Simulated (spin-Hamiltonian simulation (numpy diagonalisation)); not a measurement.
# Muon spin polarisation beside ¹H nuclei

Without an applied field, a muon's spin precesses in the fields of nearby nuclear moments. The curve is computed for a muon at rest with two ¹H nuclei on opposite sides at 1.67 and 2.09 Å, averaged over a powder.

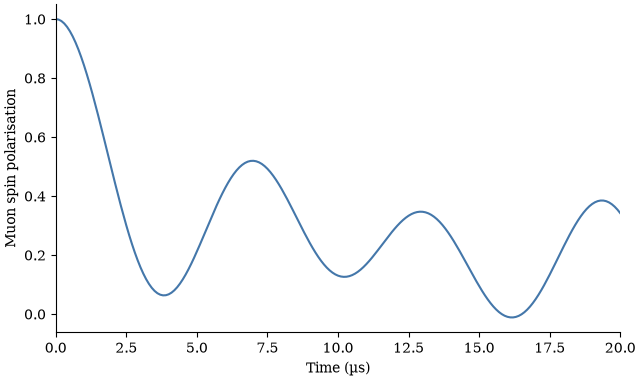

The polarisation first falls to 0.06 at 3.8 µs. Several frequencies overlap in the signal; the strongest parts are near 0.15 and 0.03 MHz. They scale with the dipolar frequency (μ₀/4π) h γ_μ γ_n / r³, 0.082 MHz for the nearest ¹H nucleus, and so with 1/r³: with all distances 1 % longer the oscillation would be about 3 % slower.
